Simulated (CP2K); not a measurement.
# r2SCAN/SVP-MOLOPT-PBE-ae run of BN2H5 (SMILES NBN)

Wanted: energy and forces of BN2H5. 

Program for the calculation: CP2K 2026.2.

## Step 1: Starting point

BN2H5: 8 atoms, total charge 0, spin state singlet. As SMILES, `NBN`. The shape is that of a PBE0-D4/def2-TZVP optimisation.

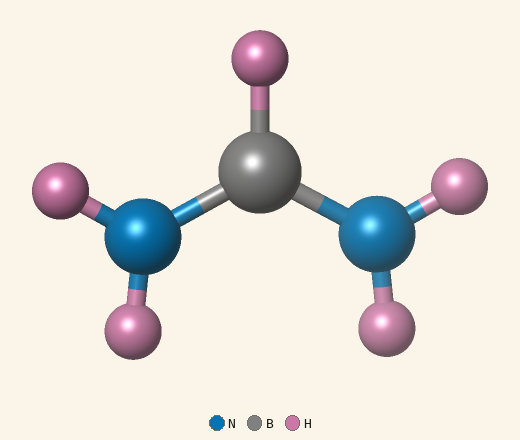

Viewed from a chosen angle; nitrogen blue, boron grey, hydrogen pink.

## Step 2: Energy and forces at r2SCAN/SVP-MOLOPT-PBE-ae

File qs.inp:

```
&GLOBAL
  PROJECT qs
  RUN_TYPE ENERGY_FORCE
  PRINT_LEVEL MEDIUM
&END

&FORCE_EVAL
  METHOD QS
  &DFT
    BASIS_SET_FILE_NAME BASIS_MOLOPT_UZH
    POTENTIAL_FILE_NAME POTENTIAL
    &QS
      METHOD GAPW
      EPS_DEFAULT 1.0E-10
    &END
    &MGRID
      CUTOFF 280
      REL_CUTOFF 50
      NGRIDS 4
    &END
    &POISSON
      PERIODIC NONE
      POISSON_SOLVER MULTIPOLE
    &END
    &SCF
      SCF_GUESS ATOMIC
      EPS_SCF 1.0E-06
      MAX_SCF 80
      ADDED_MOS 3
      &DIAGONALIZATION
        ALGORITHM STANDARD
      &END
      &MIXING
        METHOD DIRECT_P_MIXING
        ALPHA 0.4
      &END
    &END
    &XC
      &XC_FUNCTIONAL
        &MGGA_X_R2SCAN
        &END
        &MGGA_C_R2SCAN
        &END
      &END
    &END
    &PRINT
      &MOMENTS
        PERIODIC F
        REFERENCE COM
        MAX_MOMENT 1
      &END
      &MO ON
        ENERGIES T
        OCCUPATION_NUMBERS T
        NDIGITS 6
        &EACH
          QS_SCF 0
        &END
        ADD_LAST NUMERIC
      &END
      &HIRSHFELD OFF
      &END
    &END
  &END
  &SUBSYS
    &CELL
      ABC 11.3 11.3 10.2
      PERIODIC NONE
    &END
    &COORD
      N      4.554050     6.326200     4.565150
      B      5.719250     6.196300     5.346750
      N      6.373250     4.964500     5.547650
      H      4.098250     5.565200     4.092850
      H      4.101150     7.210600     4.432550
      H      6.174750     7.178300     5.864250
      H      7.201750     4.889900     6.107150
      H      6.070050     4.089400     5.157850
    &END
    &KIND N
      BASIS_SET SVP-MOLOPT-PBE-ae
      POTENTIAL ALL
    &END
    &KIND B
      BASIS_SET SVP-MOLOPT-PBE-ae
      POTENTIAL ALL
    &END
    &KIND H
      BASIS_SET SVP-MOLOPT-PBE-ae
      POTENTIAL ALL
    &END
  &END
  &PRINT
    &FORCES ON
    &END
  &END
&END
```

Command:

```sh
$ OMP_NUM_THREADS=2 cp2k.psmp -i qs.inp -o qs.out
```

Output:

```text
CP2K| version string:                                       CP2K version 2026.2
[...]
 GLOBAL| Method name                                                        CP2K
[...]
 GLOBAL| Run type                                                   ENERGY_FORCE
[...]
 DFT| Spin restricted Kohn-Sham (RKS) calculation                            RKS
 DFT| Multiplicity                                                             1
[...]
 DFT| Charge                                                                   0
[...]
 FUNCTIONAL| MGGA_X_R2SCAN:
[...]
 FUNCTIONAL| MGGA_C_R2SCAN:
[...]
 QS| Method:                                                                GAPW
[...]
 QS| Density cutoff [a.u.]:                                                140.0
[...]
 QS| Relative density cutoff [a.u.]:                                        25.0
[...]
                             - Atoms:                                          8
[...]
                             - Spherical basis functions:                     67
[...]
 Number of electrons:                                                         24
[...]
     1 P_Mix/Diag. 0.40E+00    0.7     1.31779420      -137.4961540062 -1.37E+02
[...]
    12 DIIS/Diag.  0.25E-05    0.8     0.00000096      -137.2301435494 -1.20E-10
  *** SCF run converged in    12 steps ***
[...]
  Overlap energy of the core charge distribution:               0.00001424102813
  Self energy of the core charge distribution:               -118.90386108952306
  Core Hamiltonian energy:                                    -18.37810062543343
  Hartree energy:                                              43.20784926524570
  Exchange-correlation energy:                                 -8.10034071459480
[...]
  Dipole moment [Debye]
    X= -0.5523125E+00 Y= -0.1191291E+01 Z= -0.6285463E+00  Total=      1.4557797
  Decoupling Energy:                                               0.0000881695
 ENERGY| Total FORCE_EVAL ( QS ) energy [hartree]           -137.230143549396189
 FORCES| Atomic forces [hartree/bohr]
 FORCES|   Atom     x               y               z               |f|
 FORCES|      1 -1.78072713E-03  8.43782954E-04 -8.40115039E-04   2.14213726E-03
 FORCES|      2  1.29304589E-03  2.99326753E-03  1.57863722E-03   3.62266664E-03
 FORCES|      3  1.04222593E-03 -2.93850821E-03 -1.35749026E-04   3.12081611E-03
 FORCES|      4 -1.87649653E-04 -1.55780679E-03 -4.74706963E-04   1.63930506E-03
 FORCES|      5 -3.83091025E-04  1.56153865E-03  4.85122220E-05   1.60857550E-03
 FORCES|      6 -1.13322143E-04 -3.03629646E-04 -1.36356599E-04   3.51604880E-04
 FORCES|      7  1.19846557E-03  3.20916578E-04  9.22553260E-04   1.54609563E-03
 FORCES|      8 -1.02260901E-03 -1.08066455E-03 -9.43649561E-04   1.76182847E-03
 FORCES| Sum     4.63384253E-05 -1.61103490E-04  1.91255124E-05
 FORCES| Total atomic force                                       1.68722758E-04
[...]
```

It took 11 s on 2 threads of AMD EPYC 9R45 (Zen 5), shared host; peak memory 0.84 GiB.

## Step 3: Summary of results

At r2SCAN/SVP-MOLOPT-PBE-ae:

| quantity | value |
| --- | --- |
| total energy | -137.23014 Eh |
| dipole moment | 1.46 D |
| HOMO energy | -5.94 eV |
| LUMO energy | 1.68 eV |
| HOMO–LUMO gap | 7.62 eV |
| largest force on an atom | 0.186 eV/Å |
